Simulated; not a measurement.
Consider BAs (honeycomb bilayer).

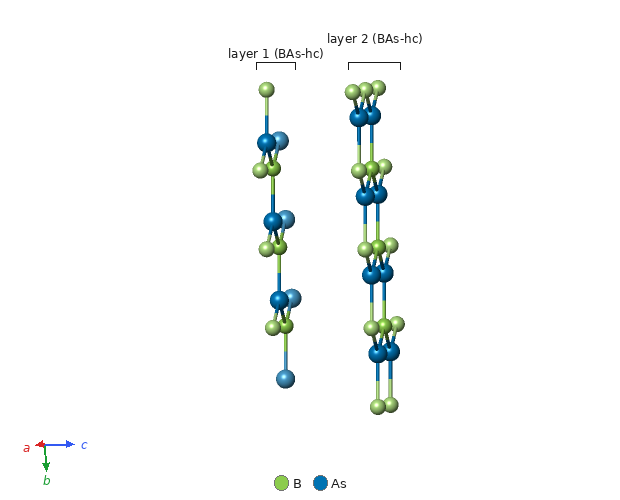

The structure (boron green, arsenic blue). 1×3×1 cells are drawn. Some periodic images of atoms are drawn too.

The cell holds 4 atoms: 2 B and 2 As. Cell: a = 3.372 Å, b = 3.372 Å, c = 30.500 Å, α = 90.0°, β = 90.0°, γ = 120.0°. Regions: layer 1 (BAs-hc), 2 atoms (1 B and 1 As); layer 2 (BAs-hc), 2 atoms (1 B and 1 As). Vacuum lies along c.

```xyz
4
Lattice="3.3724 0.0000 0.0000 -1.6862 2.9206 0.0000 0.0000 0.0000 30.5000" Properties=species:S:1:pos:R:3
B     0.0000    1.9471   13.4260
As    1.6862    0.9735   13.4280
B     0.0000    1.9471   17.0740
As    0.0000    0.0000   17.0720
```

The structure was relaxed with PBE-D3(BJ). The runs that relaxed it are not among those shown.

Gaps computed with an electronic-structure code without a self-energy: PBE 0.27 eV and PBE+SOC 0.27 eV.

Question: Estimate the G0W0@PBE gap with 6×6×1 mesh, 443 empty bands, screening to 75 eV, PAW set soft_1 files.

About 0.42 eV: on its mesh the run moves the gap from 0.27 eV by +0.16 eV. Bands and cutoff are finite, so the gap is not at the basis limit. The miss can reach some tenths of an eV and take either sign; the mesh is an error of its own. The mesh in the plane is coarse for a sheet; gap and any exciton binding can still move on denser ones. The many-body steps are scalar-relativistic: spin-orbit coupling is not in them.

What the underlying runs cost (BAs, 4 atoms, k-mesh 6×6×1, cutoff 420 eV), all on 4 threads of Arm Neoverse V1, shared host:

| run | level | empty bands | screening cutoff | frequencies | wall time |
| --- | --- | --- | --- | --- | --- |
| SCF and bands | PBE | – | – | – | 2.9 s |
| G0W0 | PBE | 443 | 75 eV | contour deformation | 2.4 min |
| SCF and bands | PBE, spin-orbit | – | – | – | 12 s |

[Paths, hosts, dates, memory and timing lines, banners, echoed tables and standing remarks are left out of the program output.]

[Logs are printed without paths, hosts, clocks, repeated set-up lines and the standing remarks that a program may print on its own settings, such as how far it seeks lower states.]

[Runs of the session that timed out or met a known fault of the program may be left out.]

[Cells called generated may have been cut or substituted from an entry of the Crystallography Open Database or the Materials Project.]

[Hosts, paths, dates, database ids (printed as entryN), source tags and the programs' standing remarks are cut or masked in the printed files.]
